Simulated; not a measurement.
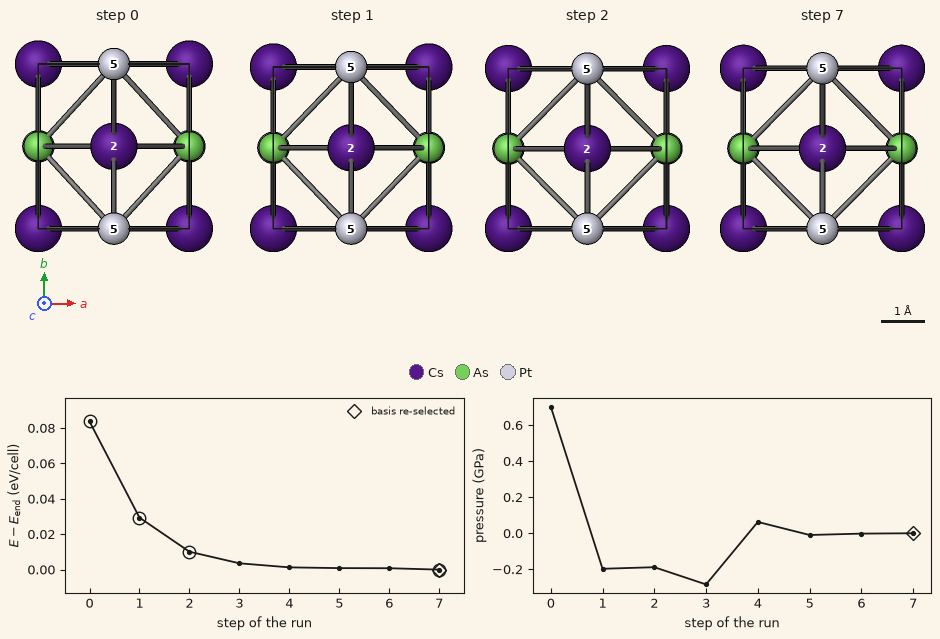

Frames of a relaxation of solid CsAsPt (built on the CrClO-59 type type), marked on the history of the run. The picture is a ball-and-stick view of the cell of the calculation, seen along the c axis.

All numbers below come from an electronic-structure code, DFT, r2SCAN+rVV10, plane waves, PAW. (plane-wave cutoff 500 eV; k-point mesh 6 × 6 × 2; occupations fermi dirac; smearing width 0.03 eV; no spin polarisation; cell and atoms relaxed; force threshold 0.01 eV/Å; at most 120 steps)

> Describe the path.

After 6 accepted moves (7 points after the start) the energy has fallen by 83.8 meV per cell of the calculation. Largest force component: 0.11 eV/Å at the start, 0.0058 eV/Å at the end. The pressure goes from 0.70 to 0.00 GPa. The SCF was repeated once at an unchanged geometry on a basis and grid sized afresh for the cell, which shifted the energy by 0.8 meV per cell of the calculation at most. The largest moves relative to the cell, 0.16 Å, are those of Pt atoms. Largest moves by element: Pt 0.16 Å, As 0.07 Å, Cs 0.02 Å. The drawn cell changes as follows: a 3.514 → 3.681 Å (+4.8 %), b 3.831 → 3.730 Å (−2.6 %), c 12.349 → 12.431 Å (+0.7 %); the volume changes by +2.7 %. Among the contacts that change: Cs–Cs 3.514 → 3.681 Å, Cs–Pt 3.364 → 3.465 Å, Cs–Cs 3.831 → 3.730 Å, Cs–Pt 3.572 → 3.480 Å. The space group stays Pmmn (No. 59). From step 0 to 1: Pt atoms move most (0.04 Å), volume +2.2 %, energy −54.3 meV per cell of the calculation. From step 1 to 2: Pt atoms move most (0.10 Å), volume +1.3 %, energy −19.3 meV per cell of the calculation. From step 2 to 7: Cs atoms move most (0.04 Å), volume −0.8 %, energy −10.1 meV per cell of the calculation.

```
step  E − E(0), meV/atom  largest force component, eV/Å  pressure, GPa  volume, Å³/atom                      note
   0                0.00                         0.1115           0.70           27.705                          
   1               -9.06                         0.2395          -0.20           28.312                          
   2              -12.27                         0.0901          -0.19           28.676                          
   3              -13.36                         0.0585          -0.28           28.633                          
   4              -13.75                         0.0215           0.06           28.386                          
   5              -13.82                         0.0101          -0.01           28.451                          
   6              -13.83                         0.0058           0.00           28.449                          
   7              -13.96                         0.0058           0.00           28.449  same geometry, new basis
```

Cost: the r2SCAN+rVV10 relaxation behind this (6 atoms in its input) took 7.4 min of wall time on 2 threads of Intel Xeon at 2.5 GHz (Skylake/Cascade Lake), with a peak memory of 1.2 GiB. Launch command: `dft run input.yaml --threads 2 --pin off --max-ram 2211MiB --backend cpu --events-out ev --progress --plain --runs-dir out`. The host was shared, so the time is rough. The program was a development build.
